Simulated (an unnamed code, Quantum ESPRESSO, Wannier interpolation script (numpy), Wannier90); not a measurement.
# 1T MoBr2 monolayer in the unnamed code and in Quantum ESPRESSO with Wannier90, part 2 of 3

Aim: run one cell of 1T MoBr2 monolayer through two programs and see how far the Hall conductivities agree.

unnamed code, and Quantum ESPRESSO with Wannier90; PBE, plane waves, spinors with spin–orbit coupling; Wannier interpolation.

So far. Step 5 (Topological invariants): The lowest 28 bands and the next ones touch, or come too close for this mesh to tell, so no index of the whole zone is read. Step 6 (Overlaps and projections): The run wrote the overlaps, projections and energies for the next step.

**7. Interpolation on dense meshes**

Level of this step: Wannier interpolation of PBE plane-wave DFT on spinors with spin-orbit coupling, norm-conserving fully relativistic potentials; rigid bands, intrinsic parts; majority spin along the axis (Wannier interpolation script (numpy)).

Now the model is summed over the zone. Several meshes show the convergence; the finer ones use the symmetry of the state to skip equivalent points.

A script picks the subspace from the projections, lowers the spread by a short descent, and takes spin and orbital operators from the orthonormalised projections. Pairs of states closer than 0.02 eV are damped in the spin and orbital sums (the key broadening serves the optics alone). Meshes are rounded to multiples of the Wannier mesh, and the results are averaged over the point group, which imposes its zeros and equalities. The tops of the windows are set anew from the energies on the Wannier mesh. The cell holds 16.2 Å along the normal, vacuum included. Logs give S/cm of that cell; tables and results give the sheet's conductance, and components with a current or field along the normal have no meaning. The axis is that of the majority spin, which the programs print as a positive magnetization.

File berry.in:

```
seed = w
model = projections
fermi_energy = 1.26651
temperature = 100
threads = 4
electrons = 20
moments = 0.000 0.000 1.380  0.000 0.000 0.044  0.000 0.000 0.044
meshes = 52 52 1  108 108 1  164 164 1
reduce_mesh = true
outer_window = -16.36 11.39
frozen_window = -16.36 3.41
subspace_iterations = 15
spread_steps = 150
start = atomic
broadening = 0.1
plane = -0.5 -0.5 -0.0  1 0 0  0 1 0
plane_points = 61
node_window = 0.2
node_mesh = 14
tight_binding_limit = true
bands_file = bands.tsv
path = 0 0 0  0.5 -0 0  0.33333333 0.33333333 0  0 0 0
check_window = 1.5
```

Launch:

```sh
python berry.py berry.in
```

What it wrote:

```text
Wannier interpolation of Berry-phase quantities

 bands 62, functions 28, k-points 16 (4 4 1), neighbours 8
 states in the outer window: 48 to 53; frozen: 25 to 27
 subspace: Omega_I = 35.6279 A^2 after 15 iterations; least singular value of the projections 3.68e-01; spread descent 150 steps; share on the trial orbitals 0.9880
 total spread 41.1907 A^2
   n      centre (A)                     spread (A^2)
   1    0.0000    0.0000    8.0800     3.6011
   2    0.0000    0.0000    8.0800     3.0725
   3    0.0000    0.0000    8.0800     1.3928
   4    0.0000    0.0000    8.0800     1.7823
   5    0.0000    0.0000    8.0800     1.4299
   6    0.0000    0.0000    8.0800     1.5401
[...]
sums are averaged over 12 operations of the point group (6 with time reversal)
 Fermi level of the model for 20 electrons at 100 K: 1.2769 eV (+10 meV from the typed one)

 bands on the path within 1.5 eV of the Fermi level: miss against the run's own, r.m.s. 17.2 meV, largest 85 meV (669 levels)
 model ready after 2 s

 anomalous Hall conductivity at the Fermi level (S/cm)
   mesh            T = 0: yz          zx          xy    |  T: yz          zx          xy       seconds   points summed
   52   52    1          0.0         0.0        76.9  |         0.0         0.0        79.8       0.9      2704
  108  108    1          0.0         0.0        78.2  |         0.0         0.0        78.9       0.4      1200
  164  164    1          0.0         0.0        74.7  |         0.0         0.0        79.3       0.9      2576
 mesh 52 52 1: spin Hall z:xy x:yz y:zx      34.6      -2.0      -1.2; orbital    -564.7    -107.6     508.8; Nernst   0.000   0.000   0.286
 mesh 108 108 1: spin Hall z:xy x:yz y:zx      34.3      -2.0      -1.2; orbital    -571.1    -107.5     518.5; Nernst   0.000   0.000   0.302
 mesh 164 164 1: spin Hall z:xy x:yz y:zx      34.5      -2.0      -1.2; orbital    -574.1    -107.5     522.1; Nernst   0.000   0.000   0.284
 without the off-diagonal position elements, mesh 108 108 1, at T:         0.0         0.0        79.4
 largest part removed by the averaging on the shifted mesh 52 52 1 (noise of model and mesh): ahc 0, shc 2, ohc 7

 at the Fermi level, T = 100 K: states below 20.000, density of states 1.030 /eV a cell
 anomalous Nernst conductivity yz zx xy (A/(m K)):     0.000     0.000     0.284
 plasma energies xx yy zz (eV):    1.936    1.936    0.000
 spin moment of the model (muB):    0.000    0.000    1.993
 orbital moment about the atoms (muB):   0.0000   0.0000   0.0167
 spin Hall conductivity ((hbar/e) S/cm); rows current, columns field
   x        -0.6        0.0        0.0
             0.0        0.6       -2.0
             0.0        1.2        0.0
   y         0.0        0.6        2.0
             0.6        0.0        0.0
            -1.2        0.0        0.0
   z         0.0       34.5        0.0
           -34.5        0.0        0.0
             0.0        0.0        0.0
 orbital (atom-centred) Hall conductivity ((hbar/e) S/cm); rows current, columns field
   x      -144.7        0.0        0.0
             0.0      144.7     -107.5
             0.0     -522.1        0.0
   y         0.0      144.7      107.5
           144.7        0.0        0.0
           522.1        0.0        0.0
   z         0.0     -574.1        0.0
           574.1        0.0        0.0
             0.0        0.0        0.0
[...]
curvature map on 61 x 61 points: largest |Omega| x y z (A^2)        0.4        0.4      128.4

 touching points of neighbouring bands within 0.2 eV: 0 found (0 s; the search isn't exhaustive)
    k (fractional)              lower band  E-EF (eV)  Chern number

 done after 7 s
```

Elapsed: 7 s, on 4 threads of Arm Neoverse V2, shared host; peak memory 0.14 GiB.

The model follows the run's bands within 1.5 eV of the Fermi energy to 17 meV r.m.s. and 85 meV at worst, inside the 50 and 400 meV that were set as limits.

On the meshes from coarse to fine the Hall conductance at 100 K reads 0.333, 0.329 and 0.331 e²/h. The last step changes it by under 1 %, so at the Fermi energy the sum has settled for this model.

On the meshes from coarse to fine the spin Hall component z:xy at 100 K reads 0.144, 0.143 and 0.144 (hbar/e) e²/h. The last step changes it by under 1 %, so at the Fermi energy the sum has settled for this model.

T = 100 K, mesh [164, 164, 1]. The anomalous Hall conductivity, xy by shift of the Fermi energy, zero at the neutral filling:

| shift of the Fermi energy (eV) | anomalous Hall conductivity, xy (e²/h) |
| --- | --- |
| -1.4 | -0.206 |
| -1.2 | 0.0700 |
| -1.0 | -0.008 |
| -0.8 | 0.413 |
| -0.6 | 0.480 |
| -0.4 | -0.055 |
| -0.2 | 0.159 |
| 0.0 | 0.331 |
| 0.2 | -0.085 |
| 0.4 | -0.247 |
| 0.6 | -0.309 |
| 0.8 | -1.02 |
| 1.0 | -0.297 |
| 1.2 | -0.0910 |
| 1.4 | 0.314 |

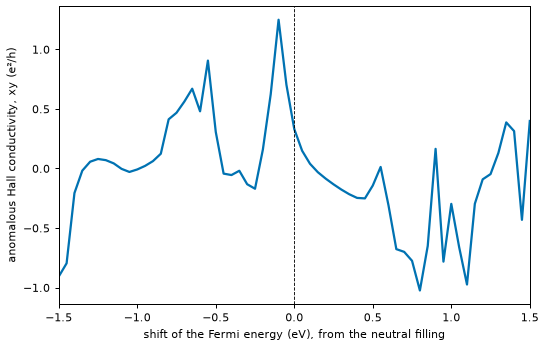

Anomalous Hall conductivity, xy, plotted against shift of the Fermi energy.

T = 100 K, mesh [164, 164, 1]. Table of spin Hall conductivity, z:xy by shift of the Fermi energy, zero at the neutral filling:

```
shift of the Fermi energy (eV)  spin Hall conductivity, z:xy ((hbar/e) e²/h)
                          -1.4                                        0.0990
                          -1.2                                       -0.0380
                          -1.0                                        -0.005
                          -0.8                                        -0.115
                          -0.6                                        -0.728
                          -0.4                                        -0.036
                          -0.2                                         0.056
                           0.0                                         0.144
                           0.2                                        -0.056
                           0.4                                        -0.137
                           0.6                                        -0.204
                           0.8                                        -0.579
                           1.0                                        -0.241
                           1.2                                         0.151
                           1.4                                        -0.158
```

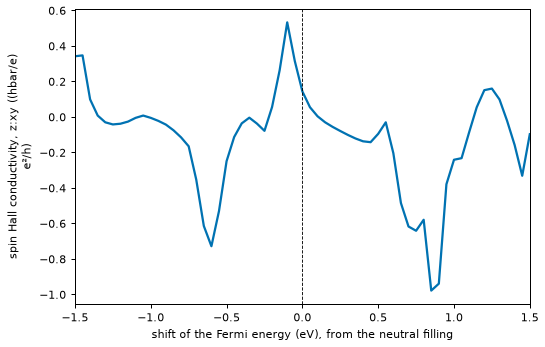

Spin Hall conductivity, z:xy against shift of the Fermi energy.

**8. SCF on spinors, Quantum ESPRESSO**

The second program starts from the same cell and the same pattern of moments (typed as fractions of the valence charge, somewhat larger).

Starting order: parallel moments, majority spin along (0.00, 0.00, 1.00).

File scf.in:

```
&control
  calculation = 'scf', prefix = 'w', outdir = './tmp', pseudo_dir = './pseudo'
/
&system
  ibrav = 0, nat = 3, ntyp = 2
  ecutwfc = 68
  occupations = 'smearing', smearing = 'fd', degauss = 0.003675
  nbnd = 39
  noncolin = .true., lspinorb = .true.
  starting_magnetization(1) = 0.214, angle1(1) = 0.0000, angle2(1) = 0.0000
/
&electrons
  conv_thr = 1e-09, mixing_beta = 0.4, mixing_mode = 'plain', electron_maxstep = 100
/
CELL_PARAMETERS angstrom
 3.71810271 0.00000000 -0.00000000
 -1.85905135 3.21997140 0.00000000
 -0.00000000 0.00000000 16.16000000
ATOMIC_SPECIES
 Mo 1.0 Mo.upf
 Br 1.0 Br.upf
ATOMIC_POSITIONS crystal
 Mo 0.00000000 -0.00000000 0.50000000
 Br 0.33333333 0.66666667 0.59545740
 Br 0.66666667 0.33333333 0.40454260
K_POINTS automatic
 7 7 1 0 0 0
```

Launch:

```sh
OMP_NUM_THREADS=1 mpirun -n 4 pw.x -nk 4 -in scf.in > scf.out
```

What it wrote:

```text
[excerpt: banner, timings and solver notes left out]
Program PWSCF v.7.5 starts
     bravais-lattice index     =            0
     lattice parameter (alat)  =       7.0262  a.u.
     unit-cell volume          =    1305.6036 (a.u.)^3
     number of atoms/cell      =            3
     number of atomic types    =            2
     number of electrons       =        28.00
     number of Kohn-Sham states=           39
[...]
Called by *egterg:
     Called by h_psi:
     General routines
     Parallel routines
=------------------------------------------------------------------------------=
   JOB DONE.
=------------------------------------------------------------------------------=
=------------------------------------------------------------------------------=
   JOB DONE.
=------------------------------------------------------------------------------=
[key lines of the parts left out:]
total magnetization       =     0.00    -0.00     1.99 Bohr mag/cell
!    total energy              =    -203.49721440 Ry
the Fermi energy is     1.2669 ev
convergence has been achieved in  12 iterations
```

Hardware: 4 MPI ranks.

Numbers from this step:

```
Fermi energy           : 1.267 eV
magnetization          : 0, 0, 1.99 μB
absolute magnetization : 2.04 μB
```

The run ends ferromagnetic, in the typed pattern.

**9. Non-self-consistent run**

This interface needs every point of a uniform mesh, without symmetry, and many empty states for the outer window.

File nscf.in:

```
&control
  calculation = 'nscf', prefix = 'w', outdir = './tmp', pseudo_dir = './pseudo', verbosity = 'low'
/
&system
  ibrav = 0, nat = 3, ntyp = 2
  ecutwfc = 68
  occupations = 'smearing', smearing = 'fd', degauss = 0.003675
  nbnd = 102
  noncolin = .true., lspinorb = .true.
  starting_magnetization(1) = 0.214, angle1(1) = 0.0000, angle2(1) = 0.0000
  nosym = .true., noinv = .true.
/
&electrons
  conv_thr = 1e-09, mixing_beta = 0.4, mixing_mode = 'plain', electron_maxstep = 100, diago_full_acc = .true.
/
CELL_PARAMETERS angstrom
 3.71810271 0.00000000 -0.00000000
 -1.85905135 3.21997140 0.00000000
 -0.00000000 0.00000000 16.16000000
ATOMIC_SPECIES
 Mo 1.0 Mo.upf
 Br 1.0 Br.upf
ATOMIC_POSITIONS crystal
 Mo 0.00000000 -0.00000000 0.50000000
 Br 0.33333333 0.66666667 0.59545740
 Br 0.66666667 0.33333333 0.40454260
K_POINTS crystal
16
 0.0000000000 0.0000000000 0.0000000000 0.06250000
 0.0000000000 0.2500000000 0.0000000000 0.06250000
 0.0000000000 0.5000000000 0.0000000000 0.06250000
 ... (the rest of the uniform mesh)
```

Launch:

```sh
OMP_NUM_THREADS=1 mpirun -n 4 pw.x -nk 4 -in nscf.in > nscf.out
```

What it wrote:

```text
[excerpt: banner, timings and solver notes left out]
[banner, memory and clock lines left out]
     bravais-lattice index     =            0
     lattice parameter (alat)  =       7.0262  a.u.
     unit-cell volume          =    1305.6036 (a.u.)^3
     number of atoms/cell      =            3
     number of atomic types    =            2
     number of electrons       =        28.00
     number of Kohn-Sham states=          102
     kinetic-energy cutoff     =      68.0000  Ry
     charge density cutoff     =     272.0000  Ry
[...]
11.9236  11.9922  12.1273  12.2078  12.5794  12.6574  13.0068  13.1706
    14.1556  14.2475  14.6333  14.7466  14.8776  14.9901  15.3507  15.4794
    15.6768  15.7927  15.8433  15.9387  16.4761  16.5074  16.6171  16.6552
    16.9377  17.0235  17.7343  17.9005  18.4294  18.5737  18.6265  18.7607
    18.9792  19.0155  19.1975  19.2215  19.7954  19.8720
     the Fermi energy is     1.4169 ev
     (compare with:     1.2669 eV, computed in scf)
     XML data file, pseudopotentials, collected wavefunctions
```

**10. The interface to Wannier90**

Overlaps between neighbouring points give spreads and the position operator; the spin matrices serve the spin current.

File pw2wan.in:

```
&inputpp
  outdir = './tmp', prefix = 'w', seedname = 'w'
  write_mmn = .true., write_amn = .true., write_spn = .true., spn_formatted = .true.
/
```

Launch:

```sh
OMP_NUM_THREADS=1 mpirun -n 4 pw2wannier90.x -in pw2wan.in > pw2wannier90.out
```

What it wrote:

```text
[excerpt: banner, timings and solver notes left out]
[banner, memory and clock lines left out]
     Reading nscf_save data
     ./tmp/w.save/
     IMPORTANT: XC functional enforced from input :
     Exchange-correlation= PBE
                           (   1   4   3   4   0   0   0)
     Any further DFT definition will be discarded
     Please, verify this is what you really want
     Reading collected, re-writing distributed wavefunctions
      Spin CASE ( non-collinear )
  Wannier mode is: standalone
  -----------------
  *** Reading nnkp
  -----------------
[...]
0.000000    0.000000    2.173151  2  1  1    1.000000
[... cut ...]
  *** Compute  A projections
  Number of local k points =       16
  AMN calculated
  ---------------
  *** Compute  M
  ---------------
  Number of local k points =       16
  MMN calculated
  ------------------
  *** Compute  Spin
  ------------------
  Number of local k points =       16
  SPIN calculated
  *** Orbital terms are not computed
  *** SHC terms are not computed
  ----------------
  *** Write bands
  ----------------
  *** Plot info is not printed
  *** Parity info is not printed
  ------------
  *** Stop pp
  ------------
     Internal routines:
     Internal routines:
```

**11. Wannier90**

The subspace is chosen for smoothness across the zone with the frozen states kept; with no localisation steps the functions are the projections of the trial orbitals on that subspace.

File w.win:

```
num_wann = 28
num_bands = 94
exclude_bands = 1-8
dis_win_max = 18.63
dis_froz_max = 3.41
dis_num_iter = 100
dis_conv_tol = 1e-7
dis_mix_ratio = 0.8
num_iter = 0
conv_tol = 1e-6
conv_window = 4
num_print_cycles = 50
guiding_centres = true
spinors = true
spn_formatted = true
write_u_matrices = true
begin projections
f=0.000000,-0.000000,0.500000:s;d
f=0.333333,0.666667,0.595457:s;p
f=0.666667,0.333333,0.404543:s;p
end projections
begin unit_cell_cart
ang
 3.71810271 0.00000000 -0.00000000
 -1.85905135 3.21997140 0.00000000
 -0.00000000 0.00000000 16.16000000
end unit_cell_cart
begin atoms_frac
Mo 0.00000000 -0.00000000 0.50000000
Br 0.33333333 0.66666667 0.59545740
Br 0.66666667 0.33333333 0.40454260
end atoms_frac
mp_grid = 4 4 1
begin kpoints
 0.0000000000 0.0000000000 0.0000000000
 0.0000000000 0.2500000000 0.0000000000
 0.0000000000 0.5000000000 0.0000000000
 ... (the rest of the uniform mesh)
end kpoints
```

Launch:

```sh
OMP_NUM_THREADS=1 mpirun -n 4 wannier90.x w > wannier90.out
```

What it wrote:

```text
[excerpt: banners, tables of k-points and intermediate centres left out]
                                    SYSTEM
                                    ------
                              Lattice Vectors (Ang)
                    a_1     3.718103   0.000000  -0.000000
                    a_2    -1.859051   3.219971   0.000000
                    a_3    -0.000000   0.000000  16.160000
                   Unit Cell Volume:     193.47050  (Ang^3)
                        Reciprocal-Space Vectors (Ang^-1)
                    b_1     1.689890   0.975659   0.000000
[...]
 All done: wannier90 exiting
```

Read from the output:

* gauge-invariant spread: 34.43 Å²
* diagonal spread: 0.01900 Å²
* off-diagonal spread: 8.647 Å²
* total spread: 43.09 Å²

Interpolated by postw90 (geninterp) along a path through the zone, the model misses the run's bands near the Fermi energy by 17 meV r.m.s. (76 meV at most).

(Continued in part 3 of 3.)

[Logs and program files are shortened in this print: banners, set-up blocks, solver, clock and traceback lines can be left out without a mark of their own.]

[Logs are printed without paths, hosts, clocks, repeated set-up lines and the standing remarks that a program may print on its own settings, such as how far it seeks lower states.]

[Hosts, paths, dates, database ids (printed as entryN), source tags and the programs' standing remarks are cut or masked in the printed files.]

[Where a cell is said to come from a database of computed structures, the database is the Materials Project.]

[Lattice constants of own cells that a recipe calls measured were typed without a cited source.]
